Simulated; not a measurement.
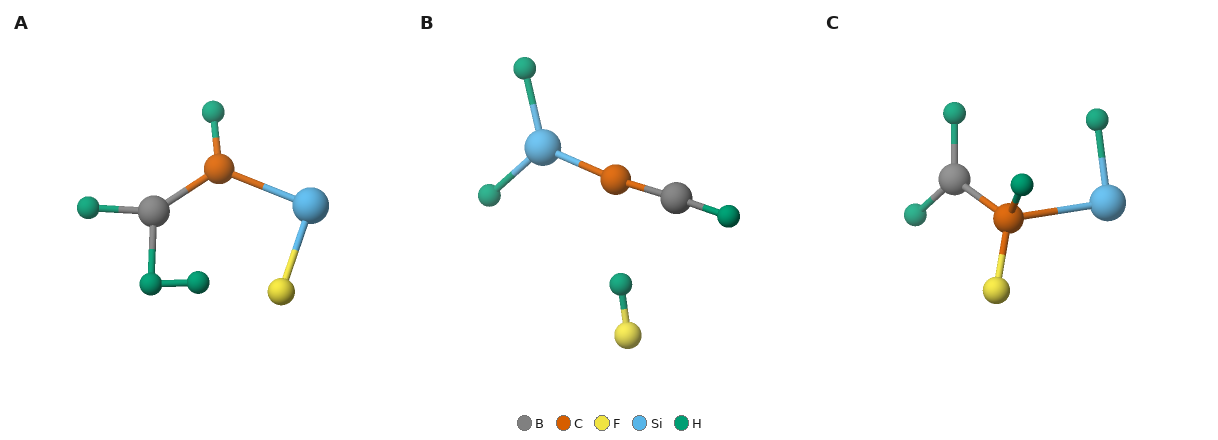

3 stationary structures of one formula. Geometries: PBE-D4/def2-SVP. Electronic energies: PBE-D4/def2-SVP, without zero-point energy. No frequency run is at hand to confirm each as a minimum. Each is one conformer, not always the lowest.

Question: Rank them by energy, lowest first.

Answer: A is lowest (Cs); C lies 98.5 kJ/mol above it (C1), B lies 130.8 kJ/mol above it.

Cost: 3 timed runs behind this (inputs of 8 atoms) took 20 to 93 s of wall time each, on 2 threads of Arm Neoverse V2. The hosts were shared, and the program was a development build.
